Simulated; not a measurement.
## Electronic structure of C3H10BN···NH3 in real space

Input

```
crystal:
  periodic: [false, false, false]
  atoms:
    - { symbol: B, position_ang: [0.0, 0.0, 0.0] }
    - { symbol: "N", position_ang: [0.0, 0.0, 1.9] }
    - { symbol: H, position_ang: [-0.877, -0.2713, 2.43] }
    - { symbol: H, position_ang: [0.877, 0.2713, 2.43] }
    - { symbol: C, position_ang: [1.3856, 0.0, -0.8] }
    - { symbol: H, position_ang: [1.7152, -1.0462, -0.9702] }
    - { symbol: H, position_ang: [1.2491, 0.508, -1.7774] }
    - { symbol: H, position_ang: [2.1552, 0.5381, -0.2082] }
    - { symbol: C, position_ang: [-1.3856, 0.0, -0.8] }
    - { symbol: H, position_ang: [-1.9458, -0.9305, -0.5708] }
    - { symbol: H, position_ang: [-1.9898, 0.8797, -0.4946] }
    - { symbol: H, position_ang: [-1.1839, 0.0508, -1.8903] }
    - { symbol: "N", position_ang: [0.0773, -1.7539, 0.5833] }
    - { symbol: H, position_ang: [-0.441, -2.5119, 0.0539] }
    - { symbol: C, position_ang: [0.8576, -2.0964, 1.7812] }
    - { symbol: H, position_ang: [0.9977, -3.1964, 1.8301] }
    - { symbol: H, position_ang: [1.849, -1.5995, 1.7321] }
    - { symbol: H, position_ang: [0.3162, -1.7522, 2.687] }
    - { symbol: H, position_ang: [0.0501, -1.1365, 1.6091] }
basis:
  gaussian: { orbitals: "6-31G*" }
hamiltonian:
  xc: b3lyp
  dispersion: d4
relax:
  f_tol: 0.15
  max_steps: 25
  restrain:
    - { distance: [0, 12], at: 1.55, k: 30.0 }
    - { distance: [18, 1], at: 1.06, k: 30.0 }
    - { distance: [0, 1], at: 2.75, k: 30.0 }
    - { distance: [18, 12], at: 2.26, k: 30.0 }
output:
  orbitals: {}
```

Run with:

```sh
dft run input.yaml --threads 4 --pin off --max-ram 5120MiB --backend cpu --events-out ev --progress --plain --runs-dir out
```

The fields are those of the run's last geometry, not of the input's.

Not at a stationary point (largest force 2.0 eV/Å).

Level of theory: RKS B3LYP-D4/6-31G*.

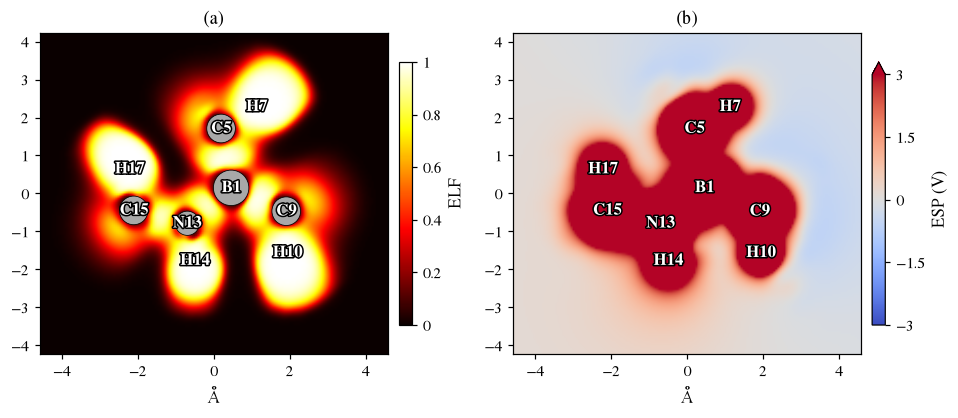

Figure 1. (a) electron localisation function; (b) molecular electrostatic potential on the plane of atoms N13, C15 and H17. Grey discs cover the atomic cores in the ELF map.

### What does the map show?

The plane passes through B, C, H and N nuclei.
C–N (1.45 Å): the ELF peaks at about 0.95 between the atoms, as expected for localised, covalent bonding.
B–N (1.48 Å): the ELF peaks at about 0.95 between the atoms (a shared but strongly polarised pair).
C–B (1.58 Å): the ELF peaks at about 1 between the atoms (a covalent bond).
N–H (1.01 Å): the ELF climbs to about 1 towards the hydrogen, as it does in any bond to H: an ordinary covalent bond to hydrogen.
C–H (1.09 Å): the ELF climbs to about 1 towards the hydrogen: an ordinary covalent bond to hydrogen.
Outside the dense part of the complex the potential is most negative (−0.6 V) near C9.

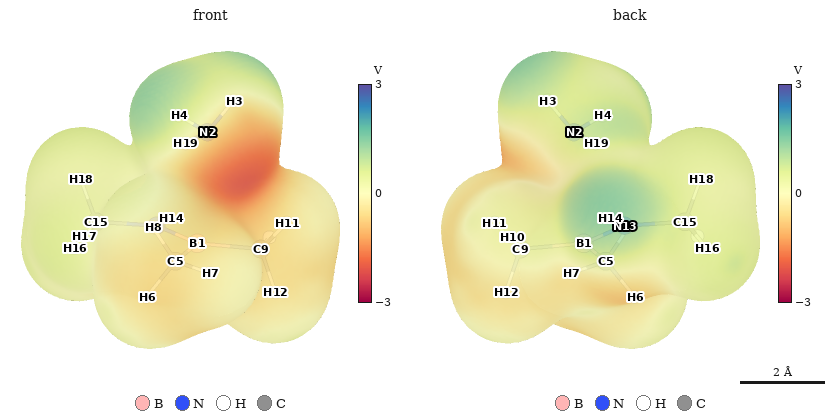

Figure 2. The electrostatic potential painted on the density surface at 0.002 e/bohr³, seen from the front and from behind; the colour scale runs from red (negative) to blue (positive).

### Describe the electrostatic potential map.

The most negative region (about −2.0 V) lies over N2, the most positive (about +1.5 V) over H14. N2 is a likely acceptor of a hydrogen bond.

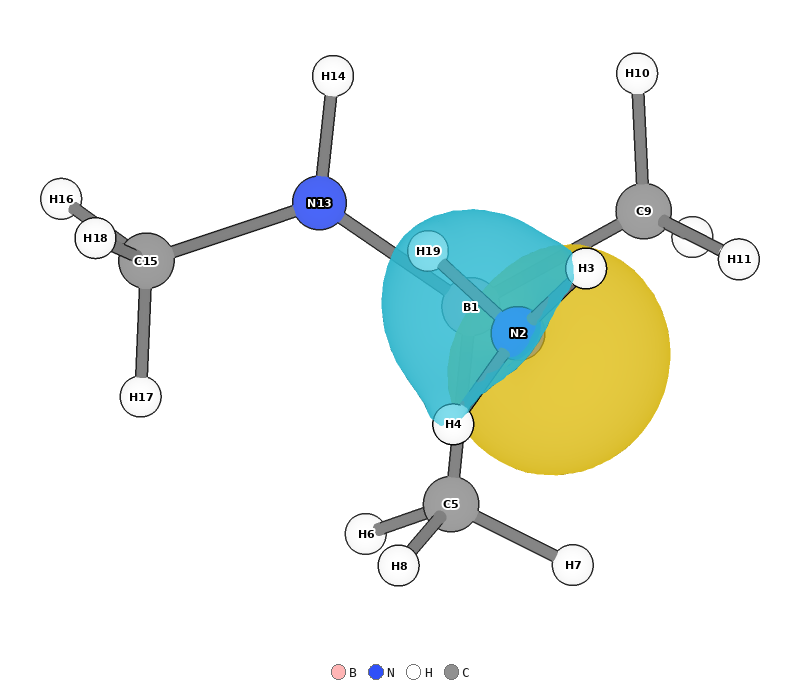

Figure 3. The HOMO−1 at ±0.2 Å⁻³ᐟ² (yellow and cyan are the two phases), seen from one side.

### Where does this orbital lie, and at what energy?

Its weight (Hirshfeld) is mainly on N2 (about 75 %); largely a lone pair of N2. Its energy is −6.86 eV.

Time and hardware: the B3LYP-D4/6-31G* relaxation behind this (19 atoms in its input) took 27 s (wall time) on 4 threads of Arm Neoverse V2, with a peak memory of 0.3 GiB. The host was shared, and the program was a development build.
